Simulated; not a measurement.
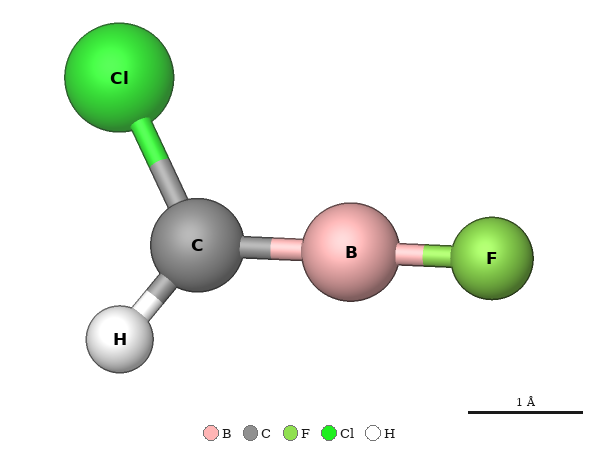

A ball-and-stick model of a molecule.

**Give the formula.**

CHBClF, 5 atoms: 1 carbon, 1 hydrogen, 1 boron, 1 chlorine and 1 fluorine.

**How many sets of symmetry-equivalent atoms are there?**

5: 1 B, 1 C, 1 F, 1 Cl, 1 H.

**How many bonds of each kind are drawn?**

1 C–B, 1 B–F, 1 C–Cl, 1 C–H. Sticks follow a distance rule.

**Which point group does it belong to?**

Cs.

More results for the same structure follow; atom numbers are the same in all pictures, views and colours differ. The geometry was computed by an optimisation with PBE0-D4/def2-TZVP. No frequency run is at hand to confirm it as a minimum.

Shape

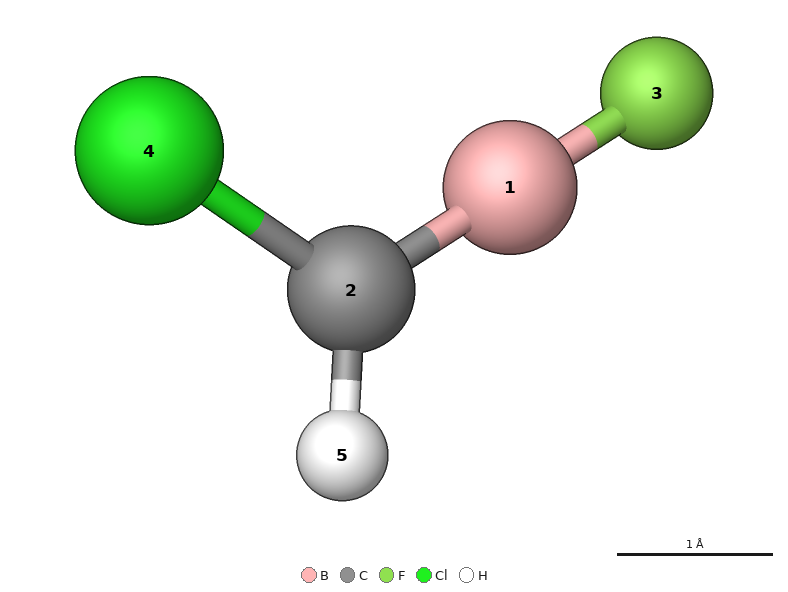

No frequency run is at hand to confirm it as a minimum.

Estimate the angles C2–B1–F3, B1–C2–Cl4, B1–C2–H5, Cl4–C2–H5.

```tsv
angle	degrees
C2–B1–F3	180.0
B1–C2–Cl4	120.1
B1–C2–H5	124.2
Cl4–C2–H5	115.8
```

Electronic properties

No frequency run is at hand to confirm it as a minimum. Level of theory: RKS PBE0-D4/def2-TZVPP.

**Give the HOMO energy (Kohn–Sham orbital) at this level.**

−6.37 eV.

**Give the LUMO energy (Kohn–Sham orbital) at this level.**

−1.55 eV.

Charges

The questions are on Mulliken charges. No frequency run is at hand to confirm it as a minimum. Properties computed with RKS PBE0-D4/def2-TZVP.

**Which atom carries the highest charge (most positive or least negative)?**

B1 (0.20 e).

**And the lowest?**

F3 (−0.17 e).

Give the Mulliken charges atom by atom.

| atom | value (e) |
| --- | --- |
| B1 | 0.20 |
| C2 | −0.09 |
| F3 | −0.17 |
| Cl4 | −0.10 |
| H5 | 0.16 |

Dipole moment

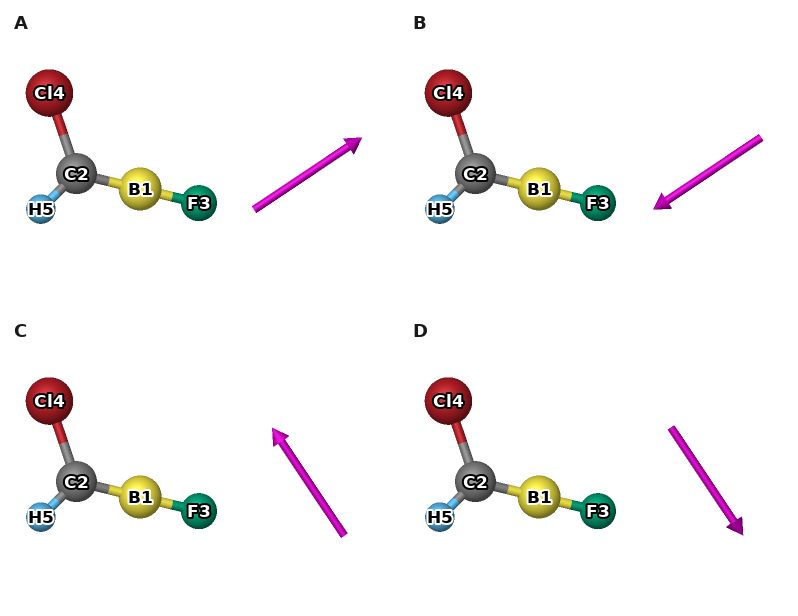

The same molecule four times, each with an arrow. No frequency run is at hand to confirm it as a minimum. Properties computed with RKS PBE0-D4/def2-TZVP.

**Which arrow points along the dipole moment, from the negative to the positive end?**

D. The dipole moment is 1.86 D; it points from the side of Cl4 to the side of F3 (the outermost atoms at the two ends).

Mulliken values depend strongly on the basis set and can even reverse the polarity of a bond.

Wall-clock times with 5 atoms in the input: PBE0-D4/def2-TZVPP, 1.2 s; PBE0-D4/def2-TZVP, 14 s. They ran on 2 threads of Intel Xeon Platinum 8488C. Launch command: `dft run in.yaml --threads 2 --pin off --events-out ev --progress --plain --max-ram 4352MiB`. Each time covers all that its run computed. The hosts were shared with other jobs. The program was a development build.
